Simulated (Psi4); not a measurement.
# CdHOF (SMILES [OH][Cd][F]) at MP3/def2-SVP (core potential)

Aim: the energy change on altering one bond length of CdHOF at MP3/def2-SVP (core potential), from 2 runs. 

Program for the calculation: Psi4 1.11.

1 further run of the same task is left out (it didn't finish).

### 1 The molecule

CdHOF: 4 atoms, total charge 0, spin state singlet. SMILES: `[OH][Cd][F]`. Geometry: relaxed at PBE0-D4/def2-TZVP.

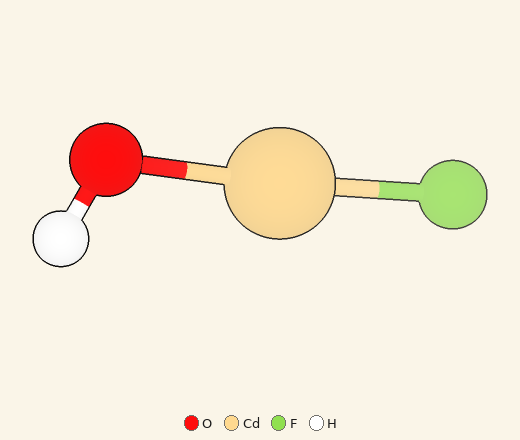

Viewed from a chosen angle; oxygen red, cadmium orange, fluorine green, hydrogen white.

### 2 A single-point energy at MP3/def2-SVP (core potential)

The input, job.json:

```json
{
  "schema_name": "qcschema_input",
  "schema_version": 1,
  "molecule": {
    "schema_name": "qcschema_molecule",
    "schema_version": 2,
    "symbols": ["O", "Cd", "F", "H"],
    "geometry": [-1.61703864, 1.33528048, -1.50592275, 1.08130129, -0.37057529, 0.34241837, 3.90322931, -1.93980387, 2.03051072, -3.26280113, 0.86114819, -0.90555676],
    "molecular_charge": 0,
    "molecular_multiplicity": 1,
    "fix_symmetry": "c1"
  },
  "driver": "energy",
  "model": {
    "method": "mp3",
    "basis": "def2-SVP"
  },
  "keywords": {
    "puream": true,
    "e_convergence": 1e-09,
    "d_convergence": 1e-08,
    "scf_type": "pk",
    "num_frozen_docc": 2,
    "mp_type": "conv"
  }
}
```

Run with:

```console
$ psi4 --qcschema job.json -n 1 --memory 1600MB
```

stdout:

```text
[...]
    !!!  WARNING: ECP capability is in beta. Please check occupations closely.  !!!
[...]
  Running in c1 symmetry.
[...]
  Nuclear repulsion =  112.371744222493049
[...]
  Multiplicity = 1
[...]
  Nalpha       = 19
  Nbeta        = 19
[...]
    Number of basis functions: 64
[...]
   @RHF iter   1:  -341.34959367965342   -1.57081e+00   1.10951e-02 ADIIS/DIIS
[...]
   @RHF iter  13:  -341.57102574450363   -3.63798e-12   5.00644e-09 DIIS
[...]
    Orbital Energies [Eh]
    ---------------------
    Doubly Occupied:
       1A    -26.178831     2A    -20.515717     3A     -4.861038
       4A     -3.227547     5A     -3.226841     6A     -3.220811
       7A     -1.423648     8A     -1.244100     9A     -0.795013
      10A     -0.788491    11A     -0.786865    12A     -0.786176
      13A     -0.786154    14A     -0.595710    15A     -0.541176
      16A     -0.538606    17A     -0.534328    18A     -0.461958
      19A     -0.456832
[...]
  @RHF Final Energy:  -341.57102574450363
   => Energetics <=
    Nuclear Repulsion Energy =            112.3717442224930494
    One-Electron Energy =                -765.9458539422450940
    Two-Electron Energy =                 312.0030839752484439
    Total Energy =                       -341.5710257445036291
[...]
 Multipole Moments:
 ------------------------------------------------------------------------------------
     Multipole            Electronic (a.u.)      Nuclear  (a.u.)        Total (a.u.)
 ------------------------------------------------------------------------------------
 L = 1.  Multiply by 2.5417464519 to convert [e a0] to [Debye]
 Dipole X            :          1.2335645           -2.0732762           -0.8397117
 Dipole Y            :         -1.1582498            1.0816227           -0.0766271
 Dipole Z            :          1.2762832           -1.1585538            0.1177295
 Magnitude           :                                                    0.8513799
[...]
	SCS-MP2 Total Energy (a.u.)        :  -342.26644625995993
	SOS-MP2 Total Energy (a.u.)        :  -342.23906622226497
[...]
	SOS-PI-MP2 Total Energy (a.u.)     :  -342.29045395132351
[...]
	MP2 Total Energy (a.u.)            :  -342.32120633534987
[...]
	SCS-MP3 Total Energy (a.u.)        :  -342.26029850894594
[...]
	MP3 Total Energy (a.u.)            :  -342.29661533129388
[...]
```

The result, in JSON:

```text
{
 "driver": "energy",
 "model": {
  "method": "mp3",
  "basis": "def2-SVP"
 },
 "success": true,
 "return_result": -342.2966153312939,
 "properties": {
  "calcinfo_nbasis": 64,
  "calcinfo_nmo": 64,
  "calcinfo_nalpha": 19,
  "calcinfo_nbeta": 19,
  "calcinfo_natom": 4,
  "nuclear_repulsion_energy": 112.37174422249305,
  "return_energy": -342.2966153312939,
  "scf_one_electron_energy": -765.9458539422451,
  "scf_two_electron_energy": 312.00308397524844,
  "scf_dipole_moment": [-0.8397116890642113, -0.07662706930774732, 0.11772946745670243],
  "scf_total_energy": -341.57102574450363,
  "scf_iterations": 13,
  "mp2_same_spin_correlation_energy": -0.23630330026064142,
  "mp2_opposite_spin_correlation_energy": -0.5138772905856258,
  "mp2_singles_energy": 0.0,
  "mp2_doubles_energy": -0.7501805908462672,
  "mp2_correlation_energy": -0.7501805908462416,
  "mp2_total_energy": -342.32120633534987
 }
}
```

It took 2.9 s on 1 thread of Intel Xeon 6975P-C (Granite Rapids), shared host; peak memory 0.28 GiB.

### 3 The distorted shape at the same level

The input, cdfho.xyz:

```xyz
4
CdFHO
O     -1.602334     1.121791    -1.243540
Cd    -0.174434     0.219091    -0.265440
F      2.065500    -1.026500     1.074500
H     -2.473234     0.870891    -0.925840
```

The input, run.py:

```python
import numpy as np
from ase.calculators.psi4 import Psi4
from ase.io import read

mol = read('cdfho.xyz')
calc = Psi4(atoms=mol, method='mp3', basis='def2-SVP', memory='1600MB', num_threads=1, charge=0, multiplicity=1, label='calc', reference='rhf')
calc.psi4.set_options({'puream': True, 'e_convergence': 1e-09, 'd_convergence': 1e-08, 'scf_type': 'pk', 'num_frozen_docc': 2, 'mp_type': 'conv'})
mol.calc = calc

print(f'energy: {mol.get_potential_energy():.6f} eV')
```

Run with:

```console
$ python run.py
```

calc.dat:

```text
[...]
    !!!  WARNING: ECP capability is in beta. Please check occupations closely.  !!!
[...]
  Running in c1 symmetry.
[...]
  Nuclear repulsion =   93.753089230691174
[...]
  Multiplicity = 1
[...]
  Nalpha       = 19
  Nbeta        = 19
[...]
    Number of basis functions: 64
[...]
   @RHF iter   1:  -341.19953202736724   -1.60296e+00   1.18198e-02 ADIIS/DIIS
[...]
   @RHF iter  14:  -341.45730781961430   -1.15961e-11   9.78189e-09 DIIS
[...]
    Orbital Energies [Eh]
    ---------------------
    Doubly Occupied:
       1A    -26.068973     2A    -20.556505     3A     -4.928308
       4A     -3.295901     5A     -3.295182     6A     -3.288999
       7A     -1.283698     8A     -1.281875     9A     -0.854268
      10A     -0.853457    11A     -0.853254    12A     -0.849301
      13A     -0.845771    14A     -0.633314    15A     -0.498808
      16A     -0.497001    17A     -0.425584    18A     -0.425473
      19A     -0.391122
[...]
  @RHF Final Energy:  -341.45730781961430
   => Energetics <=
    Nuclear Repulsion Energy =             93.7530892306911738
    One-Electron Energy =                -728.1672055602748515
    Two-Electron Energy =                 292.9568085099693349
    Total Energy =                       -341.4573078196143001
[...]
 Multipole Moments:
 ------------------------------------------------------------------------------------
     Multipole            Electronic (a.u.)      Nuclear  (a.u.)        Total (a.u.)
 ------------------------------------------------------------------------------------
 L = 1.  Multiply by 2.5417464519 to convert [e a0] to [Debye]
 Dipole X            :         -6.0955923            3.8300781           -2.2655142
 Dipole Y            :          2.9102426           -2.2011364            0.7091062
 Dipole Z            :         -3.0999169            2.3728608           -0.7270561
 Magnitude           :                                                    2.4827397
[...]
	SCS-MP2 Total Energy (a.u.)        :  -342.15261325145997
	SOS-MP2 Total Energy (a.u.)        :  -342.12635596452566
[...]
	SOS-PI-MP2 Total Energy (a.u.)     :  -342.17782120644193
[...]
	MP2 Total Energy (a.u.)            :  -342.20512782532853
[...]
	SCS-MP3 Total Energy (a.u.)        :  -342.14579043049986
[...]
	MP3 Total Energy (a.u.)            :  -342.17783654148803
[...]
```

Standard output:

```text
energy: -9311.133199 eV
```

Wall time 2.9 s (1 thread of Intel Xeon 6975P-C (Granite Rapids), shared host); peak memory 0.29 GiB.

### 4 Results

Level: MP3/def2-SVP (core potential), 2 core orbitals frozen.

| quantity | value |
| --- | --- |
| first shape: total energy | -342.29662 Eh |
| first shape: HOMO energy (Hartree–Fock orbitals) | -12.43 eV |
| first shape: LUMO energy (Hartree–Fock orbitals) | 1.20 eV |
| first shape: HOMO–LUMO gap (Hartree–Fock orbitals) | 13.63 eV |
| first shape: correlation energy (2 core orbitals frozen) | -725.6 mEh |
| distorted shape: total energy | -342.17784 Eh |
| distorted shape: HOMO energy (Hartree–Fock orbitals) | -10.64 eV |
| distorted shape: LUMO energy (Hartree–Fock orbitals) | -0.94 eV |
| distorted shape: HOMO–LUMO gap (Hartree–Fock orbitals) | 9.71 eV |
| distorted shape: correlation energy (2 core orbitals frozen) | -720.5 mEh |
| energy change with the Cd2–F3 bond stretched from 1.928 to 2.892 Å | 3.232 eV |

In words: With the Cd2–F3 bond stretched from 1.928 to 2.892 Å the energy rises by 3.23 eV (312 kJ/mol). The first shape isn't relaxed at this level, so the change isn't measured from a minimum. A restricted reference can't describe the breaking bond well at this length.
